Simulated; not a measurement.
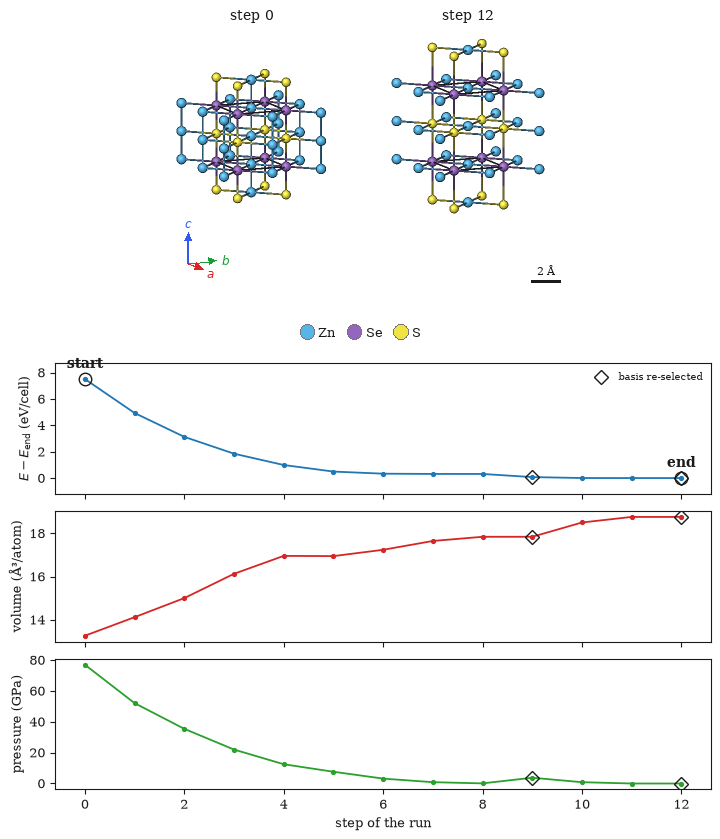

First and last geometry of a relaxation of a crystal of Zn2SeS (a generated structure, set up in P4/mmm) (coarse preliminary run), with the history of the run. A ball-and-stick model of the cell of the calculation, seen slightly off an axis.

Method: DFT PBE, scalar-relativistic, plane waves, PAW. Settings: plane-wave cutoff 420 eV; k-point mesh 6 × 6 × 4; occupations gaussian; smearing width 0.1 eV; no spin polarisation; cell and atoms relaxed; force threshold 0.04 eV/Å; at most 70 steps.

### What do the curves and the structures tell?

It converged. The energy falls by 7.508 eV per cell of the calculation in 10 accepted moves (12 points after the start). All forces vanish by symmetry, so only the cell relaxes. The pressure goes from 76.98 to −0.07 GPa. The SCF was repeated twice at an unchanged geometry on a basis and grid sized afresh for the cell, which shifted the energy by 0.237 eV per cell of the calculation at most. The atoms keep their places relative to the cell (all moves are under 0.005 Å). The volume changes by +41.5 %, with a = b 3.662 → 3.743 Å (+2.2 %), c 3.954 → 5.356 Å (+35.5 %). Near-neighbour distances that change, for instance: S–Se 1.977 → 2.678 Å, Zn–Zn 1.977 → 2.678 Å, Se–Zn 2.590 → 2.647 Å, S–Zn 2.590 → 2.647 Å. The space group stays P4/mmm (No. 123).

Limits of the set-up: the k-point mesh is coarse for a cell with partly filled bands.

Timing: the PBE cell relaxation behind this (4 atoms in its input) took 37 s of wall time on one thread of Intel Xeon Platinum 8488C (Sapphire Rapids), with a peak memory of 0.42 GiB. Launch command: `dft run input.yaml --threads 1 --pin off --max-ram 2560MiB --backend cpu --events-out ev --progress --plain --runs-dir out`. The host was shared, and the program was a development build.
